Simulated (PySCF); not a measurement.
## C$_{3}$H$_{8}$AlBr: spin–spin coupling calculation

C$_{3}$H$_{8}$AlBr, SMILES C[CH](C)[AlH][Br], computed with PW91/aug-cc-pVDZ indirect spin-spin coupling, non-relativistic, gas phase (PySCF 2.14.0).

The geometry comes from this level: GFN2-xTB. Figures and captions count atoms from 1; the log counts them from 0 in places.

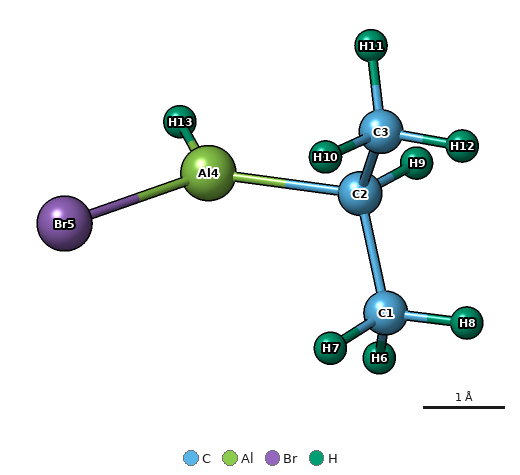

**Figure 1.** The input geometry (ball-and-stick view, seen at a tilt; atoms are numbered from 1 in the order of the input). Sticks mark near contacts. Bond lengths as drawn: Al–Br 2.25 Å, Al–C 2.01 Å, Al–H 1.54 Å, C–C 1.54 Å and C–H 1.09 to 1.10 Å.

## Input file
```
{"job": {"kind": "j", "xc": "PW91", "basis": "aug-cc-pVDZ"}, "charge": 0, "multiplicity": 1}
C     -0.265673    -0.716782    -1.265125
C     -0.311554    -0.335982     0.228206
C     -0.963760     1.053519     0.374035
Al     1.525076    -0.370088     1.049308
Br     3.212852     0.946941     0.341150
H      0.100513    -1.736279    -1.395290
H      0.395862    -0.044592    -1.815428
H     -1.258245    -0.649004    -1.712637
H     -0.965940    -1.064259     0.736099
H     -0.341215     1.823082    -0.086959
H     -1.099211     1.310499     1.425713
H     -1.939513     1.076756    -0.113331
H      1.906420    -1.293325     2.216531
```

The first line tells a small driver script what to run in PySCF; the rest is the geometry in Å.

Run as:
```bash
OMP_NUM_THREADS=1 python <driver script> task.json out
```

## Log
```
coarse grid: 49000 points
cycle   1  E = -2935.7168488306  dE = -8.927e-01  |g| = 5.843e-01  |ddm| = 1.021e+01
cycle   2  E = -2935.4914998725  dE =  2.253e-01  |g| = 1.053e+00  |ddm| = 4.461e+00
cycle   3  E = -2935.8157726771  dE = -3.243e-01  |g| = 1.156e-01  |ddm| = 3.019e+00
cycle   4  E = -2935.8194855595  dE = -3.713e-03  |g| = 5.344e-02  |ddm| = 4.303e-01
cycle   5  E = -2935.8201902554  dE = -7.047e-04  |g| = 1.297e-02  |ddm| = 1.613e-01
cycle   6  E = -2935.8202441527  dE = -5.390e-05  |g| = 2.470e-03  |ddm| = 4.220e-02
cycle   7  E = -2935.8202460763  dE = -1.924e-06  |g| = 7.075e-04  |ddm| = 1.063e-02
final grid: 101568 points
cycle   8  E = -2935.8202582298  dE = -1.424e-08  |g| = 9.557e-04  |ddm| = 3.673e-02
cycle   9  E = -2935.8202578189  dE =  4.108e-07  |g| = 1.448e-03  |ddm| = 8.965e-03
cycle  10  E = -2935.8202585407  dE = -7.217e-07  |g| = 1.110e-04  |ddm| = 5.063e-03
cycle  11  E = -2935.8202585450  dE = -4.324e-09  |g| = 1.539e-05  |ddm| = 4.244e-04
cycle  12  E = -2935.8202585451  dE = -5.821e-11  |g| = 6.165e-06  |ddm| = 6.081e-05
```

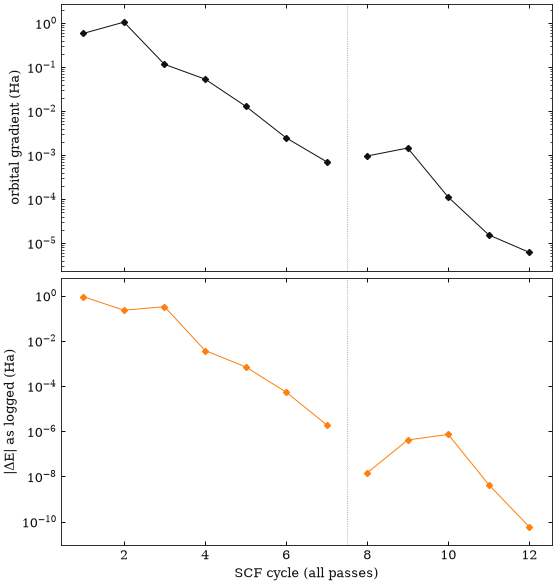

**Figure 2.** Convergence of the self-consistent field: orbital gradient and size of the energy change against the SCF cycle. The dotted line marks the change from a coarse to the final integration grid. The first 7 cycles use a coarse grid, the final grid takes over at cycle 8, and the field converges after 12 cycles in all.

```
converged SCF energy = -2935.8202585451

Indirect spin-spin couplings (Hz)
  i      j    bonds     total        FC       PSO       DSO        SD
  0 C    1 C    1     63.119    63.022    -0.113     0.209         -
  0 C    2 C    2     -5.181    -5.020    -0.176     0.015         -
  0 C    3 Al   2     -3.387    -3.560     0.141     0.032         -
  0 C    5 H    1    134.923   133.163     1.048     0.712         -
  0 C    6 H    1    141.575   139.873     0.943     0.758         -
  0 C    7 H    1    139.975   138.354     0.913     0.708         -
  0 C    8 H    2     -5.101    -5.152     0.133    -0.083         -
  0 C    9 H    3      1.300     1.244     0.016     0.041         -
  0 C   10 H    3      9.559     9.697     0.269    -0.408         -
  0 C   11 H    3      4.333     4.278    -0.004     0.059         -
  0 C   12 H    3     -0.119     0.033     0.071    -0.223         -
  1 C    2 C    1     63.063    62.967    -0.112     0.209         -
  1 C    3 Al   1    115.471   117.707    -2.397     0.160         -
  1 C    5 H    2     -2.027    -2.101     0.146    -0.072         -
  1 C    6 H    2     -3.628    -3.776     0.181    -0.033         -
  1 C    7 H    2     -4.351    -4.490     0.246    -0.107         -
  1 C    8 H    1    135.787   133.741     1.038     1.008         -
  1 C    9 H    2     -3.624    -3.772     0.181    -0.033         -
  1 C   10 H    2     -2.025    -2.098     0.145    -0.072         -
  1 C   11 H    2     -4.355    -4.494     0.246    -0.107         -
  1 C   12 H    2     22.810    23.104    -0.142    -0.152         -
  2 C    3 Al   2     -3.378    -3.552     0.142     0.032         -
  2 C    5 H    3      9.561     9.700     0.269    -0.408         -
  2 C    6 H    3      1.295     1.238     0.016     0.041         -
  2 C    7 H    3      4.356     4.301    -0.004     0.059         -
  2 C    8 H    2     -5.107    -5.158     0.133    -0.083         -
  2 C    9 H    1    141.602   139.900     0.943     0.758         -
  2 C   10 H    1    134.889   133.129     1.048     0.712         -
  2 C   11 H    1    139.997   138.376     0.913     0.708         -
  2 C   12 H    3     -0.136     0.015     0.070    -0.222         -
  3 Al   5 H    3      1.380     1.211     0.041     0.127         -
  3 Al   6 H    3      4.466     4.315    -0.004     0.155         -
  3 Al   7 H    3     19.129    19.028     0.374    -0.273         -
  3 Al   8 H    2      1.919     2.286    -0.383     0.017         -
  3 Al   9 H    3      4.440     4.289    -0.003     0.155         -
  3 Al  10 H    3      1.387     1.218     0.040     0.128         -
  3 Al  11 H    3     19.130    19.029     0.374    -0.273         -
  3 Al  12 H    1    250.455   251.383    -1.392     0.463         -
  5 H    6 H    2    -11.939   -11.824     2.109    -2.224         -
  5 H    7 H    2    -11.885   -11.592     2.135    -2.428         -
  5 H    8 H    3      2.601     2.366     0.359    -0.124         -
  5 H    9 H    4     -0.463    -0.169     1.145    -1.439         -
  5 H   10 H    4      1.602     1.983     1.288    -1.669         -
  5 H   11 H    4     -0.514    -0.213     1.095    -1.396         -
  5 H   12 H    4     -0.262    -0.008     0.035    -0.288         -
  6 H    7 H    2    -11.688   -11.491     2.042    -2.240         -
  6 H    8 H    3     10.237    10.843     1.921    -2.527         -
  6 H    9 H    4      0.545    -0.099    -0.734     1.378         -
  6 H   10 H    4     -0.463    -0.170     1.145    -1.438         -
  6 H   12 H    4     -0.604     0.197     0.364    -1.166         -
  7 H    8 H    3      3.026     2.890     0.436    -0.300         -
  7 H   10 H    4     -0.513    -0.212     1.096    -1.397         -
  7 H   11 H    4      0.929     0.394    -1.010     1.544         -
  7 H   12 H    4      1.118     1.636     0.655    -1.172         -
  8 H    9 H    3     10.244    10.850     1.921    -2.527         -
  8 H   10 H    3      2.593     2.358     0.360    -0.125         -
  8 H   11 H    3      3.042     2.904     0.435    -0.298         -
  8 H   12 H    3     -1.157    -1.146    -0.077     0.067         -
  9 H   10 H    2    -11.941   -11.826     2.109    -2.224         -
  9 H   11 H    2    -11.685   -11.487     2.043    -2.240         -
  9 H   12 H    4     -0.603     0.196     0.364    -1.163         -
 10 H   11 H    2    -11.884   -11.591     2.135    -2.428         -
 10 H   12 H    4     -0.258    -0.010     0.032    -0.280         -
 11 H   12 H    4      1.106     1.623     0.654    -1.171         -
```

## Key numbers

```csv
quantity,value
outcome,converged
total energy,−2935.820259 hartree
HOMO,−6.33 eV
LUMO,−2.24 eV
dipole moment,1.78 D
hardware,"1 CPU thread, shared host"
wall time,31 s
peak memory,0.72 GiB
```

## Notes

Settings chosen away from the usual ones: PW91/aug-cc-pVDZ. Spin–orbit coupling is left out, which matters for the heavy atoms.

Hardware used: one thread of Arm Neoverse V2. The machine was shared with other jobs.
